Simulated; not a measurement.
Run report: AlBH4Cl2O, geometry relaxation

System: AlBH4Cl2O.
Method: RHF/6-31G*.

The input holds or restrains some coordinates. It belongs to a series of runs on one base structure; here: pulled along the bonds that form and break, towards end A. Figures and captions count atoms from 1; the log counts them from 0 in places.

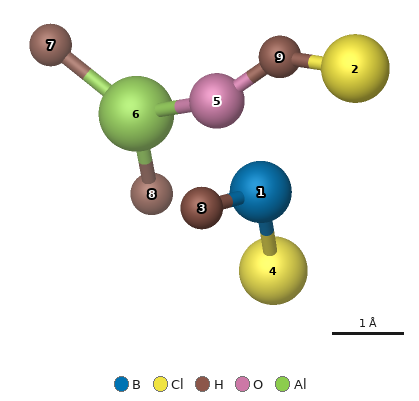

Fig. 1: The starting structure (ball-and-stick view, seen at a tilt; atoms are numbered from 1 in the order of the input). Sticks mark near contacts.

Input file
```yaml
crystal:
  periodic: [false, false, false]
  atoms:
    - { symbol: B, position_ang: [0.0, 0.0, 0.0] }
    - { symbol: Cl, position_ang: [0.0, 0.0, 2.21] }
    - { symbol: H, position_ang: [1.0305, 0.0, -0.595] }
    - { symbol: Cl, position_ang: [-1.6108, 0.0, -0.93] }
    - { symbol: O, position_ang: [-0.219, -1.6079, 0.5392] }
    - { symbol: Al, position_ang: [-0.9015, -2.9289, -0.4394] }
    - { symbol: H, position_ang: [-0.2335, -4.3385, -0.4212] }
    - { symbol: H, position_ang: [-2.1676, -2.677, -1.3152] }
    - { symbol: H, position_ang: [-0.1624, -1.1927, 1.6085] }
basis:
  gaussian: { orbitals: "6-31G*" }
hamiltonian:
  xc: hf
relax:
  f_tol: 0.15
  max_steps: 25
  restrain:
    - { distance: [0, 4], at: 2.61, k: 30.0 }
    - { distance: [8, 1], at: 2.57, k: 30.0 }
    - { distance: [0, 1], at: 1.86, k: 30.0 }
    - { distance: [8, 4], at: 1.01, k: 30.0 }
```

Command:
```bash
dft run input.yaml --threads 1 --pin off --max-ram 2048MiB --backend cpu --events-out ev --progress --plain --runs-dir out
```

Log
```
The last accepted step is kept in [file] (removed where the run ends without a failure and the disk answers)
Engine: dft, aarch64-unknown-linux-gnu
Functional definition: HF
  exchange = exact_x
  correlation = 0
988 factors; integrals over basis functions are off by at most 6.1e-4 eV
mean field evaluation 1: about -34356.7709 eV, gradient 3.9e1 eV
mean field evaluation 2: about -34356.8601 eV, gradient 3.9e1 eV
mean field evaluation 4: about -34360.4022 eV, gradient 3.5e0 eV
mean field evaluation 8: about -34360.4594 eV, gradient 6.7e-4 eV
mean field -34360.45944728 eV, -1262.7235943318 hartree, gradient 1.6e-5 eV, S^2 0.000000; 0 other end points of the search recorded, 0 dependent functions left out
the calculation of the forces begins
reference -34360.45944728 eV, -1262.7235943318 hartree; 32, 32 occupied and 63, 63 virtual orbitals, 988 factors
relax step   1: F+E_penalty+E_count = -34360.45944728 eV  Δ(F+E_penalty+E_count) = +0.000e0 eV  max|allowed force component| = 5.759e0 eV/Å  E_restraint = 36.76198309 eV  max|allowed force component, restraints' pulls added| = 3.832e1 eV/Å  Δτ_max = 0.0000 Å  (33 SCF iters, accepted)
  distance B 0 - O 4 = 1.7100 Å
  distance H 8 - Cl 1 = 1.3456 Å
  distance B 0 - Cl 1 = 2.2100 Å
  distance H 8 - O 4 = 1.1485 Å
these checks for a lower state are left out or cut short: starts, cluster_reference, orbital_swaps, neighbouring_geometries, increment
988 factors; integrals over basis functions are off by at most 4.5e-4 eV
mean field evaluation 16: about -34361.4581 eV, gradient 2.5e-4 eV
mean field -34361.45808303 eV, -1262.7602935185 hartree, gradient 2.0e-5 eV, S^2 0.000000; 0 other end points of the search recorded, 0 dependent functions left out
[... from here on the field's lines of each further geometry are left out, up to the last ...]
relax step   2: F+E_penalty+E_count = -34361.45808303 eV  Δ(F+E_penalty+E_count) = -9.986e-1 eV  max|allowed force component| = 3.558e0 eV/Å  E_restraint = 19.58366203 eV  max|allowed force component, restraints' pulls added| = 2.744e1 eV/Å  Δτ_max = 0.1947 Å  (40 SCF iters, accepted)
relax step   3: F+E_penalty+E_count = -34362.06774254 eV  Δ(F+E_penalty+E_count) = -6.097e-1 eV  max|allowed force component| = 3.026e0 eV/Å  E_restraint = 7.96907065 eV  max|allowed force component, restraints' pulls added| = 1.611e1 eV/Å  Δτ_max = 0.1947 Å  (33 SCF iters, accepted)
relax step   4: F+E_penalty+E_count = -34362.51415499 eV  Δ(F+E_penalty+E_count) = -4.464e-1 eV  max|allowed force component| = 3.047e0 eV/Å  E_restraint = 1.80498425 eV  max|allowed force component, restraints' pulls added| = 7.379e0 eV/Å  Δτ_max = 0.1949 Å  (31 SCF iters, accepted)
relax step   5: F+E_penalty+E_count = -34363.23747791 eV  Δ(F+E_penalty+E_count) = -7.233e-1 eV  max|allowed force component| = 1.806e0 eV/Å  E_restraint = 0.10848658 eV  max|allowed force component, restraints' pulls added| = 1.568e0 eV/Å  Δτ_max = 0.1948 Å  (32 SCF iters, accepted)
relax step   6: F+E_penalty+E_count = -34363.49892069 eV  Δ(F+E_penalty+E_count) = -2.614e-1 eV  max|allowed force component| = 1.456e0 eV/Å  E_restraint = 0.06668094 eV  max|allowed force component, restraints' pulls added| = 1.171e0 eV/Å  Δτ_max = 0.1997 Å  (30 SCF iters, accepted)
relax step   7: F+E_penalty+E_count = -34363.62739304 eV  Δ(F+E_penalty+E_count) = -1.285e-1 eV  max|allowed force component| = 1.393e0 eV/Å  E_restraint = 0.05113494 eV  max|allowed force component, restraints' pulls added| = 7.381e-1 eV/Å  Δτ_max = 0.1970 Å  (32 SCF iters, accepted)
relax step   8: F+E_penalty+E_count = -34363.67598727 eV  Δ(F+E_penalty+E_count) = -4.859e-2 eV  max|allowed force component| = 1.592e0 eV/Å  E_restraint = 0.04125687 eV  max|allowed force component, restraints' pulls added| = 9.637e-1 eV/Å  Δτ_max = 0.1735 Å  (32 SCF iters, accepted)
relax step   9: F+E_penalty+E_count = -34363.76321133 eV  Δ(F+E_penalty+E_count) = -8.722e-2 eV  max|allowed force component| = 1.331e0 eV/Å  E_restraint = 0.04785150 eV  max|allowed force component, restraints' pulls added| = 3.999e-1 eV/Å  Δτ_max = 0.2000 Å  (32 SCF iters, accepted)
relax step  10: F+E_penalty+E_count = -34363.79478782 eV  Δ(F+E_penalty+E_count) = -3.158e-2 eV  max|allowed force component| = 1.300e0 eV/Å  E_restraint = 0.04776028 eV  max|allowed force component, restraints' pulls added| = 1.450e-1 eV/Å  Δτ_max = 0.1705 Å  (32 SCF iters, accepted)
relax step  11: F+E_penalty+E_count = -34363.72117741 eV  Δ(F+E_penalty+E_count) = +7.361e-2 eV  max|allowed force component| = 3.045e0 eV/Å  E_restraint = 0.01636610 eV  max|allowed force component, restraints' pulls added| = 2.883e0 eV/Å  Δτ_max = 0.1954 Å  (31 SCF iters, rejected (line search))
relax step  12: F+E_penalty+E_count = -34363.79256892 eV  Δ(F+E_penalty+E_count) = +2.219e-3 eV  max|allowed force component| = 1.962e0 eV/Å  E_restraint = 0.02972316 eV  max|allowed force component, restraints' pulls added| = 1.072e0 eV/Å  Δτ_max = 0.0936 Å  (33 SCF iters, accepted)
relax step  13: F+E_penalty+E_count = -34363.82688725 eV  Δ(F+E_penalty+E_count) = -3.432e-2 eV  max|allowed force component| = 1.781e0 eV/Å  E_restraint = 0.03374018 eV  max|allowed force component, restraints' pulls added| = 7.966e-1 eV/Å  Δτ_max = 0.0996 Å  (32 SCF iters, accepted)
relax step  14: F+E_penalty+E_count = -34363.85876079 eV  Δ(F+E_penalty+E_count) = -3.187e-2 eV  max|allowed force component| = 1.805e0 eV/Å  E_restraint = 0.03258792 eV  max|allowed force component, restraints' pulls added| = 9.280e-1 eV/Å  Δτ_max = 0.1490 Å  (32 SCF iters, accepted)
relax step  15: F+E_penalty+E_count = -34363.91695449 eV  Δ(F+E_penalty+E_count) = -5.819e-2 eV  max|allowed force component| = 1.319e0 eV/Å  E_restraint = 0.04275351 eV  max|allowed force component, restraints' pulls added| = 2.213e-1 eV/Å  Δτ_max = 0.2000 Å  (31 SCF iters, accepted)
relax step  16: F+E_penalty+E_count = -34363.94152854 eV  Δ(F+E_penalty+E_count) = -2.457e-2 eV  max|allowed force component| = 1.146e0 eV/Å  E_restraint = 0.04592406 eV  max|allowed force component, restraints' pulls added| = 1.016e-1 eV/Å  Δτ_max = 0.2000 Å  (31 SCF iters, accepted)
relax step  17: F+E_penalty+E_count = -34363.93980679 eV  Δ(F+E_penalty+E_count) = +1.722e-3 eV  max|allowed force component| = 1.161e0 eV/Å  E_restraint = 0.03995968 eV  max|allowed force component, restraints' pulls added| = 3.097e-1 eV/Å  Δτ_max = 0.1951 Å  (31 SCF iters, accepted)
relax step  18: F+E_penalty+E_count = -34363.90069246 eV  Δ(F+E_penalty+E_count) = +3.911e-2 eV  max|allowed force component| = 1.219e0 eV/Å  E_restraint = 0.03690989 eV  max|allowed force component, restraints' pulls added| = 4.733e-1 eV/Å  Δτ_max = 0.1529 Å  (32 SCF iters, rejected (line search))
the calculation of the forces begins
reference -34363.95555527 eV, -1262.8520739305 hartree; 32, 32 occupied and 63, 63 virtual orbitals, 990 factors
relax step  19: F+E_penalty+E_count = -34363.95555527 eV  Δ(F+E_penalty+E_count) = -1.575e-2 eV  max|allowed force component| = 1.183e0 eV/Å  E_restraint = 0.04336106 eV  max|allowed force component, restraints' pulls added| = 1.124e-1 eV/Å  Δτ_max = 0.0764 Å  (32 SCF iters, accepted)
```

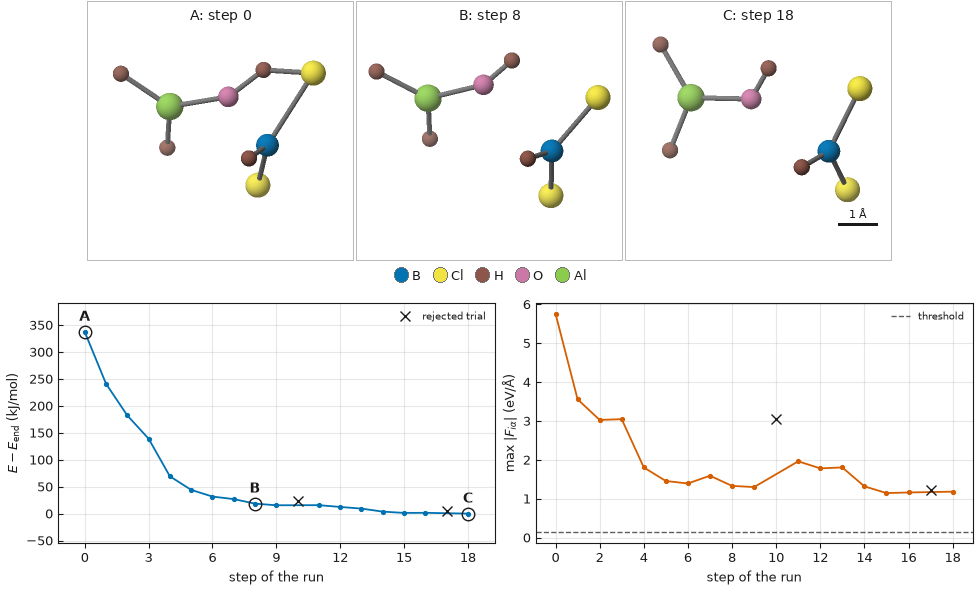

Fig. 2: Frames of the restrained relaxation (ball-and-stick view, seen at a tilt) above the curves, on which the letters mark them (the first geometry is step 0 here and step 1 in the log).

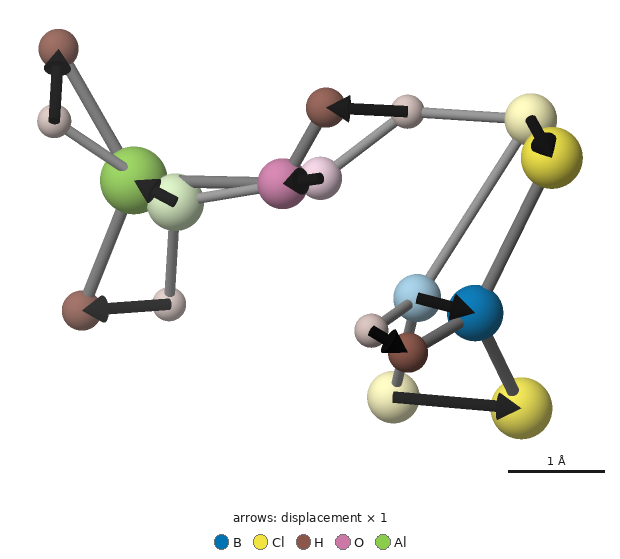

Fig. 3: Start (faint) and end (solid) with the displacements as black arrows, at true length (ball-and-stick view, seen at a tilt). The two geometries are laid on each other by the best rigid fit. After 18 geometry steps the energy has fallen by 337.3 kJ/mol. Largest force component: 5.8 eV/Å at the start, 1.2 eV/Å at the end. The line search rejected the trial steps at points 10, 17 (counted from 0) and went back. The atom that moves furthest after the best rigid fit is Cl4 (1.36 Å). By element the largest moves are Cl 1.36 Å, H 1.01 Å, B 0.63 Å, O 0.51 Å, Al 0.51 Å. Among the contacts that change: Cl2–H9 1.346 → 2.578 Å, B1–Cl2 2.210 → 1.826 Å, O5–H9 1.148 → 0.970 Å, B1–Cl4 1.860 → 1.748 Å. Bonds break: Cl2–H9 (1.35 → 2.58 Å). Among the angles that change: Al6–O5–H9 143.0° → 123.1°, H7–Al6–H8 120.0° → 124.9°, O5–Al6–H8 120.0° → 116.8°. (Atoms are counted from 1 in the order of the input.)

```
  distance B 0 - O 4 = 2.6050 Å
  distance H 8 - Cl 1 = 2.5781 Å
  distance B 0 - Cl 1 = 1.8258 Å
  distance H 8 - O 4 = 0.9696 Å
990 factors; integrals over basis functions are off by at most 5.0e-4 eV
mean field -34363.95555527 eV, -1262.8520739305 hartree, gradient 1.8e-5 eV, S^2 0.000000; 1 other end points of the search recorded, 0 dependent functions left out
the calculation of the forces begins
reference -34363.95555527 eV, -1262.8520739305 hartree; 32, 32 occupied and 63, 63 virtual orbitals, 990 factors
Total energy: -34363.95555527 eV, -1262.8520739305 hartree
Atom 0 at    -0.036159     0.593679     0.150072 Å, force     0.126356    -0.131356     1.079540 eV/Å
Atom 1 at     0.411202     0.495247     1.917477 Å, force    -0.228985     0.272712    -1.018018 eV/Å
Atom 2 at     0.799550     0.389854    -0.644060 Å, force     0.008180    -0.007821    -0.026008 eV/Å
Atom 3 at    -1.600200     1.224079    -0.312112 Å, force     0.112429    -0.062818     0.043896 eV/Å
Atom 4 at    -0.472158    -1.970033     0.302986 Å, force     0.525290     0.158684     1.071287 eV/Å
Atom 5 at    -0.960998    -3.434875    -0.432766 Å, force    -0.001142     0.015615     0.023007 eV/Å
Atom 6 at    -0.628432    -4.793570     0.306722 Å, force    -0.024149     0.027725    -0.022313 eV/Å
Atom 7 at    -1.708614    -3.320199    -1.815052 Å, force     0.037924    -0.006890     0.031286 eV/Å
Atom 8 at    -0.068489    -1.929182     1.183632 Å, force    -0.555904    -0.265852    -1.182678 eV/Å
Dipole moment:     0.134267    -0.412987    -0.067091 e Å
```

Trajectory as extended XYZ (Å, eV, eV/Å), 11 of the 19 frames kept, from step=1 to step=19
```
9
Properties=species:S:1:pos:R:3:forces:R:3 step=1 energy=-34360.45945
B     0.0000    0.0000    0.0000   -2.0631  -5.4158   0.2129
Cl    0.0000    0.0000    2.2100    0.7168   5.7589   2.0962
H     1.0305    0.0000   -0.5950   -0.1695   1.2948   0.7407
Cl   -1.6108    0.0000   -0.9300    1.0635   2.4127   0.5345
O    -0.2190   -1.6079    0.5392    0.5680  -0.7129  -2.5668
Al   -0.9015   -2.9289   -0.4394    0.1139   0.5313   0.4245
H    -0.2335   -4.3385   -0.4212    0.2706  -0.1519   0.1985
H    -2.1676   -2.6770   -1.3152   -0.1101  -0.2868  -0.0268
H    -0.1624   -1.1927    1.6085   -0.3900  -3.4302  -1.6137
9
Properties=species:S:1:pos:R:3:forces:R:3 step=3 energy=-34362.06774
B     0.0049    0.2204    0.0838   -0.9826  -2.5265   0.8071
Cl    0.0454    0.3642    2.1445   -0.0386   1.3749  -3.0264
H     1.0184    0.0267   -0.5716   -0.7507   1.0715   1.1269
Cl   -1.5789    0.0467   -0.9067    1.5803   1.8611   1.2902
O    -0.2280   -1.8724    0.6129    0.7078   0.6492  -0.3985
Al   -0.9175   -2.9627   -0.4524   -0.4536  -1.0576  -0.1621
H    -0.2281   -4.3472   -0.4212    0.2359  -0.4883  -0.1543
H    -2.1722   -2.6805   -1.3186   -0.2049  -0.0961  -0.1821
H    -0.2083   -1.5403    1.4862   -0.0936  -0.7881   0.6993
9
Properties=species:S:1:pos:R:3:forces:R:3 step=5 energy=-34363.23748
B     0.0066    0.3841    0.1164   -0.2539  -1.5737   0.4419
Cl    0.0609    0.6851    1.9292   -0.1747   0.3471  -1.8060
H     0.9894    0.1093   -0.5075   -0.1945   0.8017   0.5940
Cl   -1.5100    0.1708   -0.8282    0.5605   1.1643   0.7020
O    -0.2061   -2.0938    0.6720   -0.0945   0.6476   0.7977
Al   -0.9580   -3.0716   -0.5094    0.4118   0.0416   1.1059
H    -0.2180   -4.4171   -0.4621    0.1216  -0.7989  -0.4791
H    -2.1993   -2.6890   -1.3467   -0.2748   0.0074  -0.2711
H    -0.2297   -1.8228    1.5933   -0.1015  -0.6371  -1.0852
9
Properties=species:S:1:pos:R:3:forces:R:3 step=6 energy=-34363.49892
B    -0.0255    0.2508    0.0732   -0.1222   0.2852   0.3978
Cl   -0.0100    0.7346    1.8393   -0.0908  -0.2181  -1.4564
H     0.9901    0.1121   -0.5293   -0.2665   0.0357   0.4895
Cl   -1.5278    0.2616   -0.8879    0.5881   0.4079   0.6582
O    -0.1397   -2.2163    0.7887   -0.2112   1.0965   1.2819
Al   -0.9696   -3.1088   -0.3886    0.4523  -0.2510  -0.1485
H    -0.1831   -4.4369   -0.6367   -0.1888  -0.3576  -0.2228
H    -2.1315   -2.5225   -1.2598   -0.2069  -0.2871   0.1065
H    -0.2671   -1.8197    1.6581    0.0459  -0.7115  -1.1062
9
Properties=species:S:1:pos:R:3:forces:R:3 step=8 energy=-34363.67599
B     0.0212    0.3680    0.0964   -0.6196   0.2178   0.6498
Cl    0.0389    0.7443    1.8800   -0.0101  -0.0897  -1.2481
H     1.0257    0.1870   -0.4814    0.0252   0.0009   0.1450
Cl   -1.4936    0.5309   -0.8302    0.6449   0.0351   0.4834
O    -0.1948   -2.1601    0.6965   -0.4483   0.5940   0.9575
Al   -0.9386   -3.2409   -0.4316    0.3375   0.5801   0.7069
H    -0.1828   -4.5938   -0.6082    0.0423  -0.2594  -0.1286
H    -2.2143   -2.8107   -1.2448   -0.0323  -0.0461   0.0264
H    -0.3259   -1.7698    1.5802    0.0605  -1.0326  -1.5924
9
Properties=species:S:1:pos:R:3:forces:R:3 step=10 energy=-34363.79479
B     0.0491    0.5013    0.1152   -0.0228   0.0023   1.0216
Cl    0.0260    0.6631    1.9315    0.0416   0.0970  -1.0575
H     1.0787    0.3139   -0.4196   -0.0784  -0.0198   0.0661
Cl   -1.3894    0.8764   -0.8032    0.0477   0.0103   0.0341
O    -0.3193   -2.0506    0.4823    0.0119   0.4977   1.3001
Al   -0.9593   -3.3619   -0.3985   -0.0056  -0.0280  -0.1450
H    -0.1543   -4.7171   -0.4922   -0.0077  -0.0001   0.0755
H    -2.3032   -3.1255   -1.1862   -0.0171  -0.0313  -0.0050
H    -0.2925   -1.8446    1.4277    0.0304  -0.5281  -1.2899
9
Properties=species:S:1:pos:R:3:forces:R:3 step=12 energy=-34363.79257
B     0.0512    0.5416    0.1201   -0.0112  -0.2486   1.1853
Cl    0.0158    0.6202    1.9453    0.0541   0.2435  -1.0880
H     1.0809    0.3358   -0.4048   -0.0389   0.0373   0.0250
Cl   -1.3695    0.9556   -0.7981   -0.0303   0.0847  -0.0120
O    -0.3740   -2.0099    0.4303    0.2013   0.3169   1.8503
Al   -0.9730   -3.3748   -0.4093   -0.0023   0.0096  -0.0371
H    -0.1543   -4.7287   -0.4139   -0.0232   0.0377   0.0668
H    -2.3234   -3.1964   -1.2046    0.0458  -0.0162  -0.0284
H    -0.2179   -1.8884    1.3919   -0.1953  -0.4649  -1.9620
9
Properties=species:S:1:pos:R:3:forces:R:3 step=14 energy=-34363.85876
B     0.0292    0.5645    0.1388   -0.1307  -0.3961   1.0647
Cl    0.1035    0.5823    1.9625    0.0194   0.3296  -1.0863
H     1.0080    0.2954   -0.4544   -0.0502   0.1321   0.0474
Cl   -1.4296    1.0567   -0.6864    0.1313   0.0942   0.0759
O    -0.4817   -1.9773    0.4038    0.6909   0.2695   1.6476
Al   -0.9734   -3.3836   -0.4304   -0.0735  -0.1286   0.0856
H    -0.2166   -4.7613   -0.1763   -0.0833   0.1643  -0.0179
H    -2.2106   -3.2188   -1.4019    0.1640  -0.0280  -0.0117
H    -0.0932   -1.9028    1.3011   -0.6679  -0.4371  -1.8053
9
Properties=species:S:1:pos:R:3:forces:R:3 step=15 energy=-34363.91695
B     0.0032    0.5683    0.1435    0.0578  -0.2017   1.0897
Cl    0.1933    0.5479    1.9580   -0.0686   0.2834  -1.0396
H     0.9433    0.3071   -0.5101   -0.0512   0.0310   0.0157
Cl   -1.4672    1.1702   -0.5760    0.0510   0.0084   0.0414
O    -0.5150   -1.9728    0.3794    0.6272   0.2545   1.2044
Al   -0.9754   -3.4065   -0.4231   -0.0621  -0.0840  -0.0083
H    -0.2986   -4.7781   -0.0133   -0.0287   0.0512   0.0118
H    -2.0770   -3.2652   -1.5434    0.0924  -0.0006   0.0043
H    -0.0709   -1.9159    1.2418   -0.6177  -0.3422  -1.3193
9
Properties=species:S:1:pos:R:3:forces:R:3 step=17 energy=-34363.93981
B    -0.0384    0.5893    0.1475    0.2368  -0.0760   1.0652
Cl    0.3747    0.4976    1.9278   -0.2362   0.2639  -1.0925
H     0.8174    0.3699   -0.6283   -0.1112  -0.0131   0.0590
Cl   -1.5738    1.2615   -0.3527    0.1318  -0.1136   0.0625
O    -0.4961   -1.9707    0.3202    0.5825   0.0899   1.0013
Al   -0.9553   -3.4380   -0.4348   -0.0795  -0.0971   0.0516
H    -0.5591   -4.8130    0.2809   -0.0747   0.2456  -0.1634
H    -1.7734   -3.3058   -1.7895    0.1580  -0.0508   0.1775
H    -0.0602   -1.9359    1.1857   -0.6074  -0.2488  -1.1612
9
Properties=species:S:1:pos:R:3:forces:R:3 step=19 energy=-34363.95556
B    -0.0362    0.5937    0.1501    0.1264  -0.1314   1.0795
Cl    0.4112    0.4952    1.9175   -0.2290   0.2727  -1.0180
H     0.7995    0.3899   -0.6441    0.0082  -0.0078  -0.0260
Cl   -1.6002    1.2241   -0.3121    0.1124  -0.0628   0.0439
O    -0.4722   -1.9700    0.3030    0.5253   0.1587   1.0713
Al   -0.9610   -3.4349   -0.4328   -0.0011   0.0156   0.0230
H    -0.6284   -4.7936    0.3067   -0.0241   0.0277  -0.0223
H    -1.7086   -3.3202   -1.8151    0.0379  -0.0069   0.0313
H    -0.0685   -1.9292    1.1836   -0.5559  -0.2659  -1.1827
```

Results in brief

- outcome: converged under the restraints of the input
- total energy: −34363.9556 eV
- mean-field energy: −34363.9556 eV
- largest force (length of the vector) at the end, held atoms and coordinates included: 1.334 eV/Å
- hardware: 1 thread of Arm Neoverse V2, 24 GiB of memory available, shared host
- wall time: 44 s
- peak memory: 0.19 GiB
